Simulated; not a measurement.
# Transmission over the surface Brillouin zone: Co/BN/Co

Electrons pass Co/BN/Co along the stacking direction (PBE). Each point is one wave vector in the plane, which is kept on the way through; each spin is counted by itself, at the Fermi level. The mesh has 18 × 18 points. The parts are Co hcp (0001), BN wurtzite (0001) and Co hcp (0001). To fit on one net, parts of the stack are strained in the plane by up to 2.8 %. The barrier has eight atomic layers.

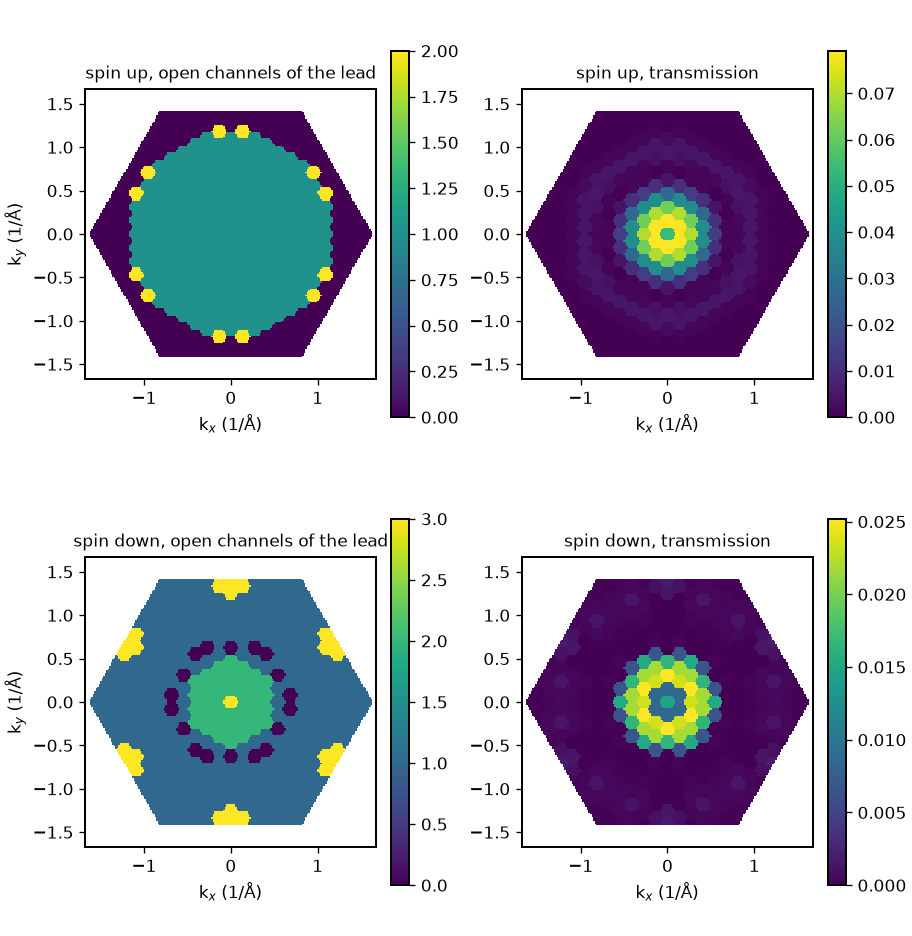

Averaged over the zone for spin up the lead offers 0.69 channels a cell and 0.0077 passes, 1.1 %. Over 35 % of the zone the lead has no channel at this energy, so nothing can pass there. Averaged over the zone for spin down the lead offers 1.19 channels a cell and 0.0030 passes, 0.25 %. Over 6 % of the zone the lead has no channel at this energy, so nothing can pass there. PBE makes the gap of a barrier too small, which as a rule lets too much through.

Values given without a source come from calculations.

The run (SCF, transmission and DOS, PBE, spin-polarised, Co13B2N2, 34 atoms, k-mesh 12×12×1, cutoff 420 eV) took 14 min on 4 threads of Arm Neoverse V2, shared host.
